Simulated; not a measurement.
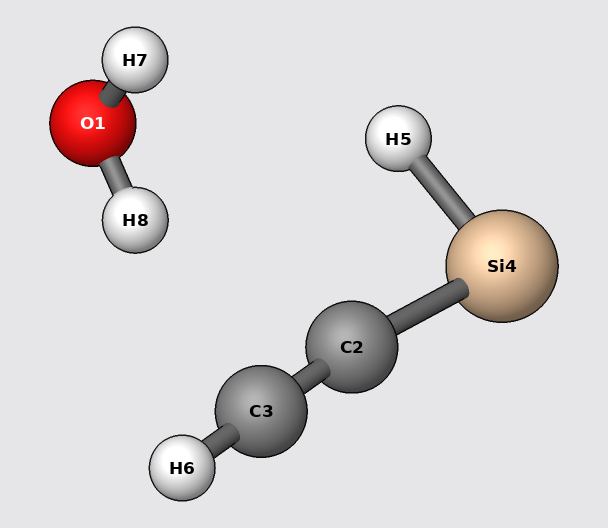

The questions are on Mulliken charges. Computed geometry: PBE-D4/def2-SVP optimisation. No frequency run is at hand to confirm it as a minimum. Method: RKS PBE-D4/def2-SVP.

### Which atom carries the highest charge (most positive or least negative)?

Si4 (0.24 e).

### And the lowest?

O1 (−0.28 e).

Give the Mulliken charges atom by atom.

```tsv
atom	value (e)
O1	−0.28
C2	−0.04
C3	−0.18
Si4	0.24
H5	−0.06
H6	0.04
H7	0.14
H8	0.15
```

Mulliken values depend strongly on the basis set and can even reverse the polarity of a bond.

The run behind this (8 atoms in its input) took 41 s of wall time on 2 threads of Intel Xeon Platinum 8488C. The host was shared, and the program was a development build.
